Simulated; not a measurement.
**CH2NP (SMILES NC#P) at 6 levels**

We compute a comparison of 6 runs (HF/STO-3G, UHF/STO-3G, B2PLYP/STO-3G, SVWN5/STO-3G, UPBE0/STO-3G, CCSD(T)/STO-3G) of CH2NP. 

The results are computed with an electronic-structure code.

79 further runs of the same task are left out: 14 that didn't finish, 65 set aside as unsound or not needed.

### Step 1. The system as given

CH2NP has 5 atoms, charge 0, and is taken as a singlet. SMILES: `NC#P`. The P3–C2 distance was set to 1.948 Å, away from the relaxed value.

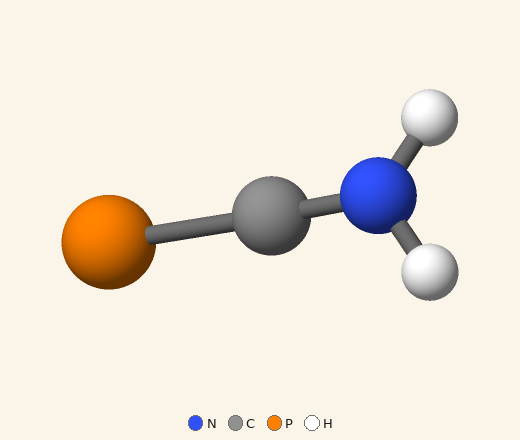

The structure, seen from a chosen angle (nitrogen blue, carbon grey, phosphorus orange, hydrogen white).

### Step 2. The energy at HF/STO-3G (run 1)

File input.yaml:

```yaml
crystal:
  periodic: [false, false, false]
  atoms:
    - {symbol: "N", position_ang: [-0.457025, 0.757548, -0.553188]}
    - {symbol: C, position_ang: [0.186785, -0.201052, 0.094782]}
    - {symbol: P, position_ang: [1.223400, -1.594860, 0.975620]}
    - {symbol: H, position_ang: [-1.253625, 0.492408, -1.115198]}
    - {symbol: H, position_ang: [-0.528865, 1.661068, -0.106738]}
basis:
  gaussian:
    orbitals: STO-3G
hamiltonian:
  xc: hf
accuracy: high
```

On the command line:

```bash
dft run input.yaml --threads 1 --pin off --max-ram 2610MiB --events-out events.jsonl --progress --plain --runs-dir runs
```

The program printed:

```text
Warning: RAYON_NUM_THREADS=1 ignored (pool sized by the plan → 1); use --threads N
Functional definition: HF
  name "HF"
  exchange = exact_x
  correlation = 0
370 factors; integrals over basis functions are off by at most 9.6e-9 eV
mean field evaluation 1: about -11668.8403 eV, gradient 2.8e1 eV
mean field evaluation 2: about -11668.8907 eV, gradient 2.9e1 eV
mean field evaluation 4: about -11672.3409 eV, gradient 3.6e0 eV
mean field evaluation 8: about -11673.0289 eV, gradient 6.4e-1 eV
mean field evaluation 16: about -11673.0283 eV, gradient 1.6e-8 eV
mean field evaluation 32: about -11669.9499 eV, gradient 5.4e-1 eV
mean field -11673.02829161 eV, -428.9758774538 hartree, gradient 1.6e-8 eV, S^2 0.000000; 0 other end points of the search recorded, 0 dependent functions left out
reference -11673.02829161 eV, -428.9758774538 hartree; 15, 15 occupied and 6, 6 virtual orbitals, 370 factors
Total energy: -11673.02829161 eV, -428.9758774538 hartree
```

It took 0.12 s on 1 thread of Arm Neoverse V2, shared host.

### Step 3. A single-point energy at UHF/STO-3G (run 2)

File in.yaml:

```yaml
crystal:
  periodic: [false, false, false]
  atoms:
    - {symbol: N, position_ang: [-0.457025, 0.757548, -0.553188]}
    - {symbol: C, position_ang: [0.186785, -0.201052, 0.094782]}
    - {symbol: P, position_ang: [1.223400, -1.594860, 0.975620]}
    - {symbol: H, position_ang: [-1.253625, 0.492408, -1.115198]}
    - {symbol: H, position_ang: [-0.528865, 1.661068, -0.106738]}
basis:
  gaussian:
    orbitals: STO-3G
magnetization:
  spin_polarized: true
  initial_magnetization: 0
hamiltonian:
  xc: hf
accuracy: high
```

On the command line:

```bash
dft run in.yaml --threads 1 --pin off --max-ram 2610MiB --events-out events.jsonl --progress --plain --runs-dir runs
```

The program printed:

```text
Warning: RAYON_NUM_THREADS=1 ignored (pool sized by the plan → 1); use --threads N
[... 4 set-up lines as earlier in the session ...]
370 factors; integrals over basis functions are off by at most 9.6e-9 eV
mean field evaluation 1: about -11668.8403 eV, gradient 2.0e1 eV
mean field evaluation 2: about -11668.8907 eV, gradient 2.0e1 eV
mean field evaluation 4: about -11672.3409 eV, gradient 2.5e0 eV
mean field evaluation 8: about -11673.0291 eV, gradient 4.6e-1 eV
mean field evaluation 16: about -11673.0283 eV, gradient 2.1e-8 eV
mean field evaluation 32: about -11675.6167 eV, gradient 1.4e-8 eV
mean field evaluation 64: about -11671.7161 eV, gradient 2.5e0 eV
mean field evaluation 96: about -11668.8388 eV, gradient 2.0e1 eV
mean field evaluation 128: about -11661.3960 eV, gradient 1.4e1 eV
mean field -11675.61669067 eV, -429.0709993650 hartree, gradient 1.6e-8 eV, S^2 1.817724; 6 other end points of the search recorded, 0 dependent functions left out
reference -11675.61669067 eV, -429.0709993650 hartree; 15, 15 occupied and 6, 6 virtual orbitals, 370 factors
Total energy: -11675.61669067 eV, -429.0709993650 hartree
```

Wall time 0.32 s (1 thread of Arm Neoverse V2, shared host).

Runs 3 to 4 aren't shown in full; the table further down has their settings and results.

### Step 4. The energy at UPBE0/STO-3G (run 5)

File input.yaml:

```yaml
crystal:
  periodic: [false, false, false]
  atoms:
    - symbol: N
      position_ang: [-0.457025, 0.757548, -0.553188]
    - symbol: C
      position_ang: [0.186785, -0.201052, 0.094782]
    - symbol: P
      position_ang: [1.223400, -1.594860, 0.975620]
    - symbol: H
      position_ang: [-1.253625, 0.492408, -1.115198]
    - symbol: H
      position_ang: [-0.528865, 1.661068, -0.106738]
basis:
  gaussian: {orbitals: STO-3G}
accuracy: high
hamiltonian: {xc: {name: PBE0}}
magnetization: {spin_polarized: true, initial_magnetization: 0}
total_charge: 0
```

On the command line:

```bash
dft run input.yaml --threads 1 --pin off --max-ram 2610MiB --events-out events.jsonl --progress --plain --runs-dir runs
```

The program printed:

```text
Warning: RAYON_NUM_THREADS=1 ignored (pool sized by the plan → 1); use --threads N
Functional definition: PBE0
  name "PBE0"
  parameter a = 0.25
  parameter kappa = 0.804
  parameter beta = 0.06672455060314922
  exchange = (1 - a)*pbe_x(kappa = kappa, mu = beta*pi^2/3) + a*exact_x
  correlation = pbe_c(beta = beta)
370 factors; integrals over basis functions are off by at most 9.6e-9 eV
mean field evaluation 1: about -11698.5031 eV, gradient 4.2e0 eV
mean field evaluation 2: about -11698.6386 eV, gradient 2.5e0 eV
mean field evaluation 4: about -11698.6872 eV, gradient 5.0e-1 eV
mean field evaluation 8: about -11698.6476 eV, gradient 1.7e-2 eV
mean field evaluation 16: about -11698.6476 eV, gradient 1.0e-7 eV
mean field evaluation 32: about -11698.8818 eV, gradient 1.4e-8 eV
mean field evaluation 64: about -11698.1704 eV, gradient 6.0e0 eV
mean field -11698.88180047 eV, -429.9259763802 hartree, gradient 1.7e-8 eV, S^2 0.784290; 8 other end points of the search recorded, 0 dependent functions left out
reference -11698.88180189 eV, -429.9259764327 hartree; 15, 15 occupied and 6, 6 virtual orbitals, 370 factors
Total energy: -11698.88180189 eV, -429.9259764327 hartree
```

It took 4.8 s on 1 thread of Arm Neoverse V2, shared host; peak memory 0.13 GiB.

### Step 5. The energy at CCSD(T)/STO-3G (run 6)

File molecule.yaml:

```yaml
crystal:
  periodic: [false, false, false]
  atoms:
    - symbol: "N"
      position_ang: [-0.457025, 0.757548, -0.553188]
    - symbol: C
      position_ang: [0.186785, -0.201052, 0.094782]
    - symbol: P
      position_ang: [1.223400, -1.594860, 0.975620]
    - symbol: H
      position_ang: [-1.253625, 0.492408, -1.115198]
    - symbol: H
      position_ang: [-0.528865, 1.661068, -0.106738]
basis:
  gaussian:
    orbitals: STO-3G
correlation:
  method: ccsd_t
  frozen_orbitals: {C: 1, H: 0, "N": 1, P: 5}
accuracy: high
scf:
  omitted_lower_state_checks: [cluster_reference, increment]
```

On the command line:

```bash
dft run molecule.yaml --threads 1 --pin off --max-ram 2610MiB --events-out events.jsonl --progress --plain --runs-dir runs
```

The program printed:

```text
Warning: RAYON_NUM_THREADS=1 ignored (pool sized by the plan → 1); use --threads N
[... 13 lines left out ...]
7 core orbitals not correlated: weight in the atoms' cores, before any rotation towards them, 1.000 or more for the frozen orbitals, at most 0.000 for the correlated occupied ones
[... 30 lines left out ...]
Total energy: -11680.16940282 eV, -429.2383084504 hartree
Checks for a lower state left out: cluster_reference, increment
```

Run time: 0.18 s. Hardware: 1 thread of Arm Neoverse V2, shared host.

### Step 6. Overview of the runs

```
run           level  frozen core orbitals  energy (Eh)  wall time
  1       HF/STO-3G                     –  -428.975877     0.12 s
  2      UHF/STO-3G                     –  -429.070999     0.32 s
  3   B2PLYP/STO-3G                     7  -429.860808      1.4 s
  4    SVWN5/STO-3G                     –  -428.061923     0.64 s
  5    UPBE0/STO-3G                     –  -429.925976      4.8 s
  6  CCSD(T)/STO-3G                     7  -429.238308     0.18 s
```

### Step 7. Outcome

| quantity | value |
| --- | --- |
| run 6: total energy | -429.23831 Eh |
| run 6: correlation energy (7 core orbitals frozen) | -262.4 mEh |
| run 6: (T) correction | -21.40 mEh |
| run 6: T1 diagnostic | 0.130 |

What this shows: Totals of different functionals can't be ranked against each other. In run 6 the T1 diagnostic is large, so a single reference may not serve. In runs 3, 6 the log says that unrestricted orbitals would lower the reference, so the values rest on an unstable closed-shell determinant (other closed-shell runs at this shape may share the fault). In runs 1, 2, 3, 4, 5, 6 the basis is minimal, so the values are rough. Spin contamination of the reference: run 2 ⟨S²⟩ = 1.82, run 5 ⟨S²⟩ = 0.78. Where it is this large, the reference is a mixture of spin states, and values that rest on it are in doubt. All runs together took 7.5 s, the longest 4.8 s.
